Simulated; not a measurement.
# interstitial Li in Si: molecular dynamics

The plan is to see whether the interstitial stays in its void or moves on. The start is relaxed first. Runs: 200 steps of 1 fs at constant energy, with velocities drawn for 3000 K; 110 steps of 4.5 fs under a Langevin thermostat at 2100 K. The host cell (diamond) has 16 atoms; the extra atom is the last.

Program: an electronic-structure code. Level of theory: DFT PBEsol, plane waves, PAW, scalar-relativistic, collinear spin. These are calculated values, not measurements.

**1. The starting structure**

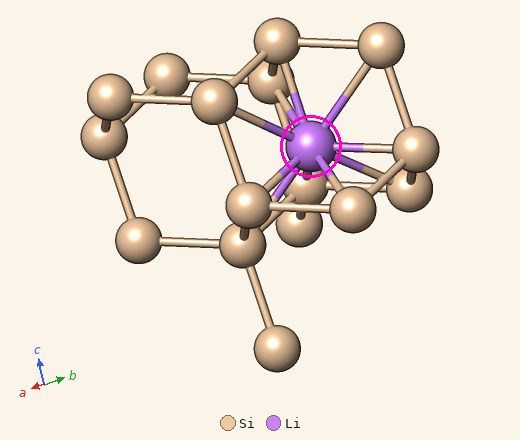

The starting structure, seen slightly off an axis (silicon light orange, lithium purple). Each atom of the cell is drawn once, at one copy chosen for all pictures, so bonds across the cell's faces may be missing. Ringed: Li17.

Coordinates:

```cif
data_structure
_symmetry_space_group_name_H-M 'P 1'
_symmetry_Int_Tables_number 1
_cell_length_a 7.6792
_cell_length_b 7.6792
_cell_length_c 7.6792
_cell_angle_alpha 60.000
_cell_angle_beta 60.000
_cell_angle_gamma 60.000
_cell_volume 320.21
loop_
_atom_site_label
_atom_site_type_symbol
_atom_site_fract_x
_atom_site_fract_y
_atom_site_fract_z
_atom_site_occupancy
Si1 Si 0.00000 0.00000 0.00000 1
Si2 Si 0.12500 0.12500 0.12500 1
Si3 Si 0.00000 0.00000 0.50000 1
Si4 Si 0.12500 0.12500 0.62500 1
Si5 Si 0.00000 0.50000 0.00000 1
Si6 Si 0.12500 0.62500 0.12500 1
Si7 Si 0.00000 0.50000 0.50000 1
Si8 Si 0.12500 0.62500 0.62500 1
Si9 Si 0.50000 0.00000 0.00000 1
Si10 Si 0.62500 0.12500 0.12500 1
Si11 Si 0.50000 0.00000 0.50000 1
Si12 Si 0.62500 0.12500 0.62500 1
Si13 Si 0.50000 0.50000 0.00000 1
Si14 Si 0.62500 0.62500 0.12500 1
Si15 Si 0.50000 0.50000 0.50000 1
Si16 Si 0.62500 0.62500 0.62500 1
Li1 Li 0.74746 0.24405 0.74721 1
```

**2. Preparing the start**

Contents of input.yaml:

```yaml
crystal:
  lattice:
    - [0.0, 5.43, 5.43]
    - [5.43, 0.0, 5.43]
    - [5.43, 5.43, 0.0]
  atoms:
    - { symbol: Si, position: [0.0, 0.0, 0.0] }
    - { symbol: Si, position: [0.125, 0.125, 0.125] }
    - { symbol: Si, position: [0.0, 0.0, 0.5] }
    - { symbol: Si, position: [0.125, 0.125, 0.625] }
    - { symbol: Si, position: [0.0, 0.5, 0.0] }
    - { symbol: Si, position: [0.125, 0.625, 0.125] }
    - { symbol: Si, position: [0.0, 0.5, 0.5] }
    - { symbol: Si, position: [0.125, 0.625, 0.625] }
    - { symbol: Si, position: [0.5, 0.0, 0.0] }
    - { symbol: Si, position: [0.625, 0.125, 0.125] }
    - { symbol: Si, position: [0.5, 0.0, 0.5] }
    - { symbol: Si, position: [0.625, 0.125, 0.625] }
    - { symbol: Si, position: [0.5, 0.5, 0.0] }
    - { symbol: Si, position: [0.625, 0.625, 0.125] }
    - { symbol: Si, position: [0.5, 0.5, 0.5] }
    - { symbol: Si, position: [0.625, 0.625, 0.625] }
    - { symbol: Li, position: [0.7474589, 0.2440536, 0.7472077], spin: 1.0 }
magnetization:
  spin_polarized: true
basis:
  ecutwfc: 420.0
kpoints:
  mp_grid: { grid: [2, 2, 2] }
hamiltonian:
  xc: pbesol
  pseudopotentials: { kind: paw, paw: { folder: soft_1 } }
scf:
  occupations: { method: fermi_dirac, width: 0.05 }
  lower_state_search: "off"
relax:
  f_tol: 0.08
  max_steps: 25
  adjacent_minimum: "off"
```

Command:

```sh
> dft run input.yaml --threads 1 --pin off --max-ram 3072MiB --backend cpu --events-out ev --progress --plain --runs-dir out
```

Standard output, cut to the lines that bear on the results:

```text
Warning: <dir> the record states the generating functional pbe (its physics header spells it `PBE`), which answers neither for hamiltonian.xc's functional nor for the pbesol family's — results may be inconsistent (PPs are generated against a specific XC)
[...]
Warning: RAYON_NUM_THREADS=1 ignored (pool sized by the plan → 1); use --threads N
[...]
Pseudopotentials: kind: paw
Pseudopotential: Si, paw, valence charge 4, recommended cutoff 420 eV (normal), <dir>
Pseudopotential: Li, paw, valence charge 3, recommended cutoff 420 eV (normal), <dir>
Functional definition: PBEsol
[...]
Crystal: 17 atoms, lattice volume = 320.206 Å³
Basis set: ecut = 420 eV, 6231 PW (Γ), exchange–correlation on 108×108×108 points (8 copies of the dense FFT grid, shifted against one another)
Bands: 51, of which v1, the nominal top of the filled ones, is band 34 counted from 1 (33 counted from 0)
Symmetry: 1 space group operations
Space group: P1 (ITA 1), of the structure as read, at distance tolerance 6.8e-5 Å
[...]
spin=Collinear: Resta preconditioning applied to the charge; magnetization (m = ρ↑ − ρ↓) channel mixes plain (no charge-response kernel on spin).
[...]
spin-set hold released at iteration 7 (site moments contracting): the magnetisation degrees of freedom join the quasi-Newton model from the next iteration; the mixer history was flushed
[...]
SCF iter  11: F=-10145.135320 eV  HF=-10145.135319 eV  |F-HF|=2.32e-7  |Δ(HF+E_count)|=   4.96e-6  Δρ=4.66e-6 (↑4.66e-6 ↓4.22e-6)  dr2=1.87e-8  dr2_m=5.58e-8  M=0.001 μB ∫|m|=0.002 μB  ethr=3.01e-10  ⟨swp⟩=1.0  Hψ=2641  notcnv=0
WARN: the starting moments were not kept: the SCF closed with an absolute magnetisation of 1.5e-3 μB, where they sum to 1 μB in size (1 site). That is at most 0.1 of that sum. Measured as dr2_m measures the in/out step, that magnetisation stands 3.0e-8 eV from none, at or under the [...]
relax step   1: F+E_penalty+E_count = -10145.13531956 eV  Δ(F+E_penalty+E_count) = +0.000e0 eV  max|allowed force component| = 7.261e-1 eV/Å  Δτ_max = 0.0000 Å  (11 SCF iters, dr2 threshold 1.00e-4 eV, accepted)
[...]
Starting moments: Σ|m| = 1 μB on 1 of 17 sites; this step starts from the density that it was given
[...]
```

**3. The output, continued: start relaxed**

The log, continued:

```text
SCF iter   1: F=—  HF=-10145.256400 eV  |F-HF|=—  |Δ(HF+E_count)|=         —  Δρ=1.85e-3 (↑1.76e-3 ↓1.85e-3)  dr2=4.64e-2  dr2_m=5.82e-3  M=0.001 μB ∫|m|=0.008 μB  β_m=0.30  ethr=6.17e-5  ⟨swp⟩=2.4  Hψ=2631  notcnv=0  defer=112
preconditioner: auto → Resta (q_TF=auto, 2.102 Å⁻¹)  ε∞=5.4  [insulator: Δε(μ)=0.180 eV  Ē_g=7.996 eV  σ=0.050 eV  W_gap=0.61  n_scr=58 (ndim 8)  ℏωp=16.7 eV  f_vac=0.000  D(μ)=4.11/eV (n_scr^D=14)  ε∞_Penn≈5.4]
spin=Collinear: Resta preconditioning applied to the charge; magnetization (m = ρ↑ − ρ↓) channel mixes plain (no charge-response kernel on spin).
SCF iter   2: F=—  HF=-10145.259245 eV  |F-HF|=—  |Δ(HF+E_count)|=   2.84e-3  Δρ=1.32e-3 (↑1.25e-3 ↓1.32e-3)  dr2=1.68e-2  dr2_m=3.26e-3  M=0.001 μB ∫|m|=0.006 μB  β_m=0.57  ethr=6.17e-5  ⟨swp⟩=1.2  Hψ=708  notcnv=0  defer=112
SCF iter   3: F=—  HF=-10145.264820 eV  |F-HF|=—  |Δ(HF+E_count)|=   5.58e-3  Δρ=2.57e-4 (↑2.57e-4 ↓2.57e-4)  dr2=2.61e-4  dr2_m=1.51e-4  M=0.000 μB ∫|m|=0.001 μB  β_m=0.76  ethr=2.51e-5  ⟨swp⟩=2.4  Hψ=1234  notcnv=0  defer=112
SCF iter   4: F=—  HF=-10145.265057 eV  |F-HF|=—  |Δ(HF+E_count)|=   2.37e-4  Δρ=3.26e-5 (↑3.06e-5 ↓3.26e-5)  dr2=1.55e-5  dr2_m=9.92e-7  M=0.000 μB ∫|m|=0.000 μB  β_m=0.78  ethr=3.89e-7  ⟨swp⟩=2.0  Hψ=1228  notcnv=0  defer=112
iter 5 did not close the SCF: its close was put off for a magnetic moment that had not settled (scf_convergence_deferred on its scf_iter line)
SCF iter   5: F=-10145.265059 eV  HF=-10145.265058 eV  |F-HF|=8.59e-7  |Δ(HF+E_count)|=   7.78e-7  Δρ=1.04e-5 (↑1.04e-5 ↓9.89e-6)  dr2=1.52e-6  dr2_m=8.20e-8  M=0.000 μB ∫|m|=0.000 μB  β_m=0.89  ethr=2.31e-8  ⟨swp⟩=3.7  Hψ=1975  notcnv=0
SCF iter   6: F=-10145.265059 eV  HF=-10145.265059 eV  |F-HF|=1.88e-8  |Δ(HF+E_count)|=   1.07e-6  Δρ=1.95e-6 (↑1.84e-6 ↓1.95e-6)  dr2=7.97e-8  dr2_m=1.35e-9  M=0.000 μB ∫|m|=0.000 μB  ethr=2.28e-9  ⟨swp⟩=1.0  Hψ=2156  notcnv=0
the starting moments were not kept: the SCF closed with an absolute magnetisation of 2.1e-5 μB, where they sum to 1 μB in size (1 site). That is at most 0.1 of that sum. Measured as dr2_m measures the in/out step, that magnetisation stands 9.0e-12 eV from none, at or under the dr2_threshold of 3.3e-5 eV: it is no larger than a step whose dr2_m would equal this threshold.
SCF 2 converged in 6 iterations: F = -10145.265059 eV  dr2 = 7.97e-8
relax step   2: F+E_penalty+E_count = -10145.26505894 eV  Δ(F+E_penalty+E_count) = -1.297e-1 eV  max|allowed force component| = 1.861e-1 eV/Å  Δτ_max = 0.0484 Å  (6 SCF iters, dr2 threshold 3.30e-5 eV, accepted)
SCF iter   1: F=—  HF=-10145.241293 eV  |F-HF|=—  |Δ(HF+E_count)|=         —  Δρ=2.01e-3 (↑1.86e-3 ↓2.01e-3)  dr2=7.49e-3  dr2_m=1.03e-2  M=-0.000 μB ∫|m|=0.010 μB  β_m=0.30  ethr=1.35e-4  ⟨swp⟩=4.1  Hψ=2053  notcnv=0  defer=112
preconditioner: auto → Resta (q_TF=auto, 2.102 Å⁻¹)  ε∞=5.4  [insulator: Δε(μ)=0.206 eV  Ē_g=7.992 eV  σ=0.050 eV  W_gap=0.65  n_scr=58 (ndim 8)  ℏωp=16.7 eV  f_vac=0.000  D(μ)=4.07/eV (n_scr^D=14)  ε∞_Penn≈5.4]
spin=Collinear: Resta preconditioning applied to the charge; magnetization (m = ρ↑ − ρ↓) channel mixes plain (no charge-response kernel on spin).
SCF iter   2: F=—  HF=-10145.258577 eV  |F-HF|=—  |Δ(HF+E_count)|=   1.73e-2  Δρ=1.49e-3 (↑1.39e-3 ↓1.49e-3)  dr2=2.82e-3  dr2_m=5.80e-3  M=0.000 μB ∫|m|=0.007 μB  β_m=0.65  ethr=1.12e-5  ⟨swp⟩=2.0  Hψ=960  notcnv=0  defer=112
SCF iter   3: F=—  HF=-10145.275609 eV  |F-HF|=—  |Δ(HF+E_count)|=   1.70e-2  Δρ=1.32e-4 (↑1.31e-4 ↓1.32e-4)  dr2=2.58e-5  dr2_m=4.78e-5  M=0.000 μB ∫|m|=0.001 μB  β_m=0.76  ethr=4.21e-6  ⟨swp⟩=2.0  Hψ=1238  notcnv=0  defer=112
SCF iter   4: F=—  HF=-10145.275618 eV  |F-HF|=—  |Δ(HF+E_count)|=   8.50e-6  Δρ=8.87e-6 (↑8.87e-6 ↓8.30e-6)  dr2=7.20e-7  dr2_m=1.01e-7  M=0.000 μB ∫|m|=0.000 μB  β_m=0.82  ethr=3.84e-8  ⟨swp⟩=2.0  Hψ=1258  notcnv=0  defer=112
iter 5 did not close the SCF: its close was put off for a magnetic moment that had not settled (scf_convergence_deferred on its scf_iter line)
SCF iter   5: F=-10145.275618 eV  HF=-10145.275618 eV  |F-HF|=5.82e-8  |Δ(HF+E_count)|=   5.37e-7  Δρ=2.89e-6 (↑2.62e-6 ↓2.89e-6)  dr2=7.85e-8  dr2_m=9.69e-9  M=0.000 μB ∫|m|=0.000 μB  β_m=0.91  ethr=1.49e-10  ⟨swp⟩=4.0  Hψ=2448  notcnv=0
SCF iter   6: F=-10145.275618 eV  HF=-10145.275618 eV  |F-HF|=1.06e-9  |Δ(HF+E_count)|=   6.84e-8  Δρ=6.21e-7 (↑6.12e-7 ↓6.21e-7)  dr2=8.99e-9  dr2_m=8.88e-12  M=0.000 μB ∫|m|=0.000 μB  ethr=1.17e-10  ⟨swp⟩=2.1  Hψ=2191  notcnv=0
the starting moments were not kept: the SCF closed with an absolute magnetisation of 7.7e-6 μB, where they sum to 1 μB in size (1 site). That is at most 0.1 of that sum. Measured as dr2_m measures the in/out step, that magnetisation stands 1.4e-12 eV from none, at or under the dr2_threshold of 1.0e-7 eV: it is no larger than a step whose dr2_m would equal this threshold.
SCF 3 converged in 6 iterations: F = -10145.275618 eV  dr2 = 8.99e-9
relax step   3: F+E_penalty+E_count = -10145.27561835 eV  Δ(F+E_penalty+E_count) = -1.056e-2 eV  max|allowed force component| = 3.231e-2 eV/Å  Δτ_max = 0.0272 Å  (6 SCF iters, accepted)
SCF converged after 6 iterations
Magnetization: 0.0000 μB (33.5000 up, 33.5000 down)
Absolute magnetization: 0.0000 μB (∫|ρ↑−ρ↓|, with the PAW one-centre terms)
Spin contamination: 0.0000 ħ² per cell (⟨S²⟩ above its minimum at these occupations)
Per-site moments (μB) at R_I (Å): [(6.120859030739929e-8, 0.9685950805676404), (2.5446831486219975e-8, 0.9609812934904465), (-1.222391776946801e-7, 0.968435875113896), (-2.494110150807606e-8, 0.9480692434916984), (5.473912547112782e-8, 0.9609621410108353), (-1.0321228298803651e-7, 0.9609621410108353), (1.2999295659289272e-7, 0.9686486035678793), (-2.165033249739054e-8, 0.9609790011467281), (-1.7244112154585198e-7, 0.9684393621101791), (-1.3351783433705582e-8, 0.9480789695571257), (-9.961389581511349e-8, 0.9474884491249258), (2.452952310958655e-7, 0.9474884491249258), (1.1658417399054149e-7, 0.9686528268975669), (1.044975888977621e-8, 0.9609787879358288), (-1.000958754792226e-7, 0.968487794609938), (-8.271512317781071e-8, 0.9481969708066135), (9.705576016480995e-8, 0.9862512398544336)]
Free energy (F): -10145.275618 eV
Harris-Foulkes:  -10145.275618 eV  (|F-HF|=1.06e-9)
Internal energy: -10145.243171 eV  (E = F + TS)
E sigma→0 (E₀):  -10145.259395 eV
Entropy (-TS):   -0.032448 eV (-1.909 meV/atom)
Fermi energy:    6.951502 eV
--- Per-component energies (eV) ---
  E_band       = 8.977996
  E_kinetic    = 674.453250
  E_local      = -512.856885  (includes V_loc(G=0)·N_el)
  E_nonlocal   = 347.159883
  E_hartree    = 161.463116
  E_xc         = -905.508836
  E_vxc        = -779.217084  (∫ρ·V_xc dr)
  E_paw        = -7987.995507  (= ΣΔE_a)
  E_vpaw       = -43.488300  (= ΣTr[D̂ρ^β])
  E_aug_tail   = 0.000855  (compensation charges beyond the density's cutoff)
  E_ewald      = -1922.464017
  E_core_change = 0.504971  (= ΣΔE_core)
  E_smearing   = -0.032448  (= −TS)
  E_closure    = -0.000000  (closes the sum)
  Σ components = -10145.275618   (vs F -10145.275618, Δ=0.00e0)
--- Forces (eV/Å), atoms counted from 1 ---
  atom   1  Si    -0.00010268    -0.00498080    -0.00002830
  atom   2  Si    -0.01556511     0.01430638    -0.01551248
  atom   3  Si     0.01497283    -0.00359677    -0.00396566
  atom   4  Si    -0.00020387    -0.01804786    -0.02183002
  atom   5  Si    -0.00050189    -0.00046539    -0.00049608
  atom   6  Si     0.01331810     0.01431746     0.01338521
  atom   7  Si    -0.00028728     0.00051784    -0.00270794
  atom   8  Si    -0.01604219    -0.01518338     0.01383809
  atom   9  Si    -0.00401418    -0.00362376     0.01479678
  atom  10  Si    -0.02182127    -0.01774230    -0.00016020
  atom  11  Si    -0.00221216    -0.00169686    -0.00216645
  atom  12  Si     0.01091683     0.01558159     0.01126646
  atom  13  Si    -0.00252799     0.00049120    -0.00023998
  atom  14  Si     0.01379915    -0.01521108    -0.01601783
  atom  15  Si    -0.00420093     0.01255370    -0.00417893
  atom  16  Si    -0.01782650     0.00014022    -0.01752924
  atom  17  Li     0.03230938     0.02264582     0.03155670
  max |Σ_I F_I| component: 1.03e-5 eV/Å
--- Relaxed structure (3 steps of the walk, 3 accepted, 0 SCFs on fresh bases) ---
  F+E_penalty+E_count = -10145.27561835 eV   max|allowed force component| = 3.231e-2 eV/Å
  atoms:
    - { symbol: Si, position: [0.0016036323931790052, -0.0017140569955327303, 0.001586529112625018] }
    - { symbol: Si, position: [0.12373476960302801, 0.1284749963438301, 0.12373016759037855] }
    - { symbol: Si, position: [0.0014988763010455033, -0.0019084394536807445, 0.49811926690745023] }
    - { symbol: Si, position: [0.13311422026276323, 0.12219745295539444, 0.6222567726281955] }
    - { symbol: Si, position: [8.522520769882469e-6, 0.5000287618189818, 9.909666381702209e-6] }
    - { symbol: Si, position: [0.12388570516350958, 0.623826783760413, 0.12388116075531974] }
    - { symbol: Si, position: [0.0016542541395270227, 0.5014149256125139, 0.49836179124146235] }
    - { symbol: Si, position: [0.12375971680761855, 0.6237010460619766, 0.6284570517684089] }
    - { symbol: Si, position: [0.49812527829619146, -0.001904930308035041, 0.0014857027955869906] }
    - { symbol: Si, position: [0.6222732449516981, 0.12220925712836234, 0.13307276976049104] }
    - { symbol: Si, position: [0.4996731150572801, -0.0008461720845121534, 0.4996354572792468] }
    - { symbol: Si, position: [0.6216155415892757, 0.12157115092919202, 0.6216125548047022] }
    - { symbol: Si, position: [0.49836803318209677, 0.5014185697534913, 0.0016407952533112335] }
    - { symbol: Si, position: [0.6284557481625154, 0.6237030909200293, 0.12375715549457877] }
    - { symbol: Si, position: [0.4981704837254397, 0.5013179276261908, 0.49816798507794635] }
    - { symbol: Si, position: [0.6224252914939988, 0.6325448589970858, 0.6224206342990772] }
    - { symbol: Li, position: [0.7490924663500638, 0.24801837693430034, 0.7490119955648379] }
```

Wall time 44 s (1 thread of Arm Neoverse V1, shared host); peak memory 0.65 GiB.

Relaxation path:

```
step  energy from step 1 (eV/cell)  largest force component (eV/Å)
   1                        0.0000                          0.7261
   2                       -0.1297                          0.1861
   3                       -0.1403                          0.0323
```

Step 1 is the start.

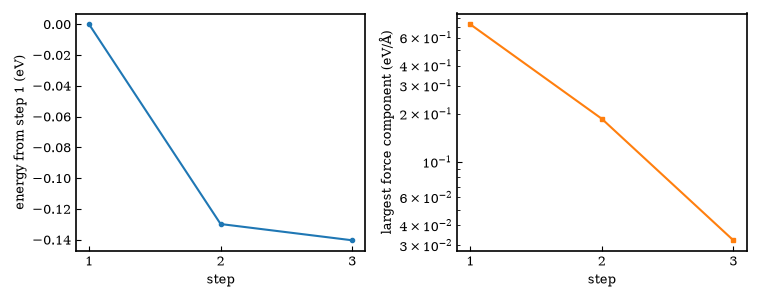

How energy and force went from step to step.

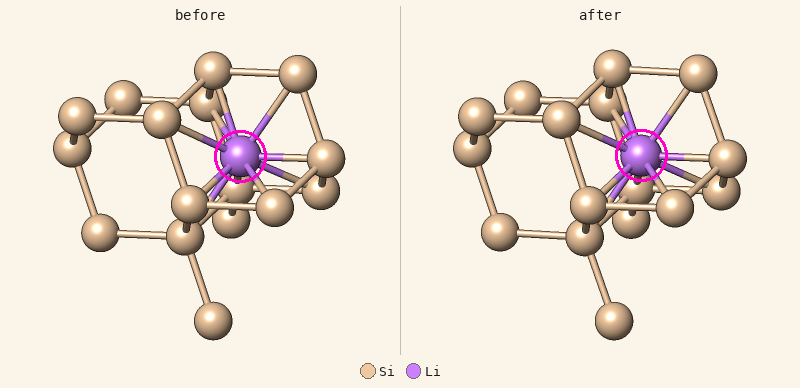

The structure before (left) and after (right), drawn at the same scale. Each atom of the cell is drawn once, at one copy chosen for all pictures, so bonds across the cell's faces may be missing.

The atom that moved most is Si12, by 0.06 Å.

**4. Run 1**

200 steps of 1 fs at constant energy, with velocities drawn for 3000 K, from the relaxed start.

Contents of input.yaml:

```yaml
crystal:
  lattice:
    - [0.0, 5.43, 5.43]
    - [5.43, 0.0, 5.43]
    - [5.43, 5.43, 0.0]
  atoms:
    - { symbol: Si, position: [0.00160363, -0.00171406, 0.00158653] }
    - { symbol: Si, position: [0.12373477, 0.128475, 0.12373017] }
    - { symbol: Si, position: [0.00149888, -0.00190844, 0.49811927] }
    - { symbol: Si, position: [0.13311422, 0.12219745, 0.62225677] }
    - { symbol: Si, position: [8.52e-06, 0.50002876, 9.91e-06] }
    - { symbol: Si, position: [0.12388571, 0.62382678, 0.12388116] }
    - { symbol: Si, position: [0.00165425, 0.50141493, 0.49836179] }
    - { symbol: Si, position: [0.12375972, 0.62370105, 0.62845705] }
    - { symbol: Si, position: [0.49812528, -0.00190493, 0.0014857] }
    - { symbol: Si, position: [0.62227324, 0.12220926, 0.13307277] }
    - { symbol: Si, position: [0.49967312, -0.00084617, 0.49963546] }
    - { symbol: Si, position: [0.62161554, 0.12157115, 0.62161255] }
    - { symbol: Si, position: [0.49836803, 0.50141857, 0.0016408] }
    - { symbol: Si, position: [0.62845575, 0.62370309, 0.12375716] }
    - { symbol: Si, position: [0.49817048, 0.50131793, 0.49816799] }
    - { symbol: Si, position: [0.62242529, 0.63254486, 0.62242063] }
    - { symbol: Li, position: [0.74909247, 0.24801838, 0.749012] }
magnetization:
  spin_polarized: true
basis:
  ecutwfc: 420.0
kpoints:
  mp_grid: { grid: [2, 2, 2] }
hamiltonian:
  xc: pbesol
  pseudopotentials: { kind: paw, paw: { folder: soft_1 } }
scf:
  occupations: { method: fermi_dirac, width: 0.05 }
  lower_state_search: "off"
md:
  timestep: 1
  n_steps: 200
  ensemble: nve
  temperature: 3000.0
  initial_velocities: maxwell_boltzmann
  seed: 379322
```

Command:

```sh
> dft run input.yaml --threads 1 --pin off --max-ram 3072MiB --backend cpu --events-out ev --progress --plain --runs-dir out
```

Standard output, cut to the lines that bear on the results:

```text
Warning: md: disabling space-group detection — thermal motion breaks the input geometry's symmetry, so no spatial operation reduces the k-mesh or symmetrises the density; time reversal is kept, so that k and −k are solved as one point where they differ and the mesh holds both, and exact [...]
Warning: <dir> the record states the generating functional pbe (its physics header spells it `PBE`), which answers neither for hamiltonian.xc's functional nor for the pbesol family's — results may be inconsistent (PPs are generated against a specific XC)
[...]
Warning: RAYON_NUM_THREADS=1 ignored (pool sized by the plan → 1); use --threads N
[...]
[... 1 set-up line as earlier in the session ...]
[...]
md step     2: t =     2.00 fs  T =  2944.0 K  F+E_penalty+E_count = -10145.15974158 eV  E_kin = 6.088716 eV  conserved = -10139.07102527 eV  (6 SCF iters)
[...]
md step     4: t =     4.00 fs  T =  2781.7 K  F+E_penalty+E_count = -10144.82341604 eV  E_kin = 5.752947 eV  conserved = -10139.07046921 eV  (6 SCF iters)
[...]
md step     6: t =     6.00 fs  T =  2530.9 K  F+E_penalty+E_count = -10144.30381183 eV  E_kin = 5.234370 eV  conserved = -10139.06944225 eV  (6 SCF iters)
md step     7: t =     7.00 fs  T =  2381.8 K  F+E_penalty+E_count = -10143.99478605 eV  E_kin = 4.925998 eV  conserved = -10139.06878846 eV  (6 SCF iters)
md step     8: t =     8.00 fs  T =  2223.4 K  F+E_penalty+E_count = -10143.66638343 eV  E_kin = 4.598314 eV  conserved = -10139.06806967 eV  (6 SCF iters)
```

**5. More of the same log: dynamics from the start**

Output, continued, cut to the lines that bear on the results:

```text
md step     9: t =     9.00 fs  T =  2061.1 K  F+E_penalty+E_count = -10143.32999958 eV  E_kin = 4.262683 eV  conserved = -10139.06731641 eV  (6 SCF iters)
[...]
md step    25: t =    25.00 fs  T =  1530.2 K  F+E_penalty+E_count = -10142.23232397 eV  E_kin = 3.164669 eV  conserved = -10139.06765515 eV  (6 SCF iters)
[...]
  atom   4  Si     2.77455604    -2.58865770    -2.63825206
  atom   5  Si     1.82675476     0.88543281     0.65773732
  atom   6  Si    -1.13069115     0.08952225    -1.64884855
  atom   7  Si    -1.39877944    -0.41565915     1.07126099
  atom   8  Si    -1.16222621    -0.53386382     0.61259541
[...]
--- MD trajectory: 200 steps, t = 0.0 → 200.0 fs ---
  final state: T = 1379.9 K   F+E_penalty+E_count = -10141.92040994 eV   E_kin = 2.853813 eV
  conserved energy: peak-to-peak 6.759e-3 eV (3.976e-4 eV/atom) over 200.0 fs
```

Run time: 20 min. Hardware: 1 thread of Arm Neoverse V1, shared host; peak memory 0.62 GiB.

(Part 1 of 3 ends here.)
